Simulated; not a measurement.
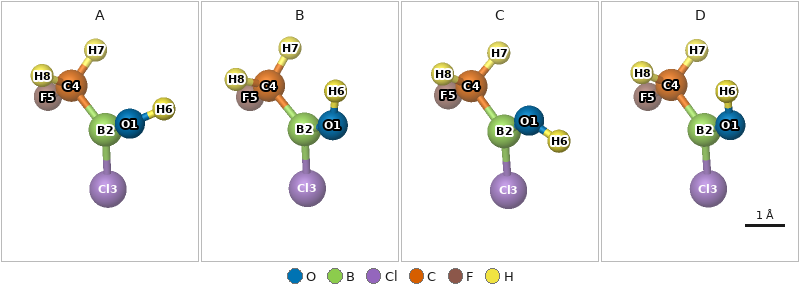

4 geometries from a converged minimum-energy path of CH3BClFO, shuffled. Style: ball-and-stick. Shown from a free direction.

Method: RKS LDA/def2-SVP. Settings: 5 movable images; climbing image; force threshold 0.05 eV/Å; iteration limit 60; starting path by image-dependent pair potential.

Q: One of them is the converged climbing image. Which?

A: A. In order along the path, whose images run from 0 to 6: D (image 0, 0.0 kcal/mol), B (image 1, +0.4 kcal/mol), A (image 3, +8.6 kcal/mol), C (image 5, −0.9 kcal/mol). The motion is a rotation about the O1–B2 bond by about 180°. No bond forms or breaks between the ends. Among the angles between lasting bonds that change up to the highest image: B2–O1–H6 114.1° → 124.4°, O1–B2–Cl3 117.4° → 120.2°.

Wall time of the runs: LDA/def2-SVP vibrational analysis, 79 s; LDA/def2-SVP path search (8 atoms), 1.8 min. They ran on one thread of Arm Neoverse N1. Each time covers all that its run computed. The hosts were shared with other jobs. The program was a development build.
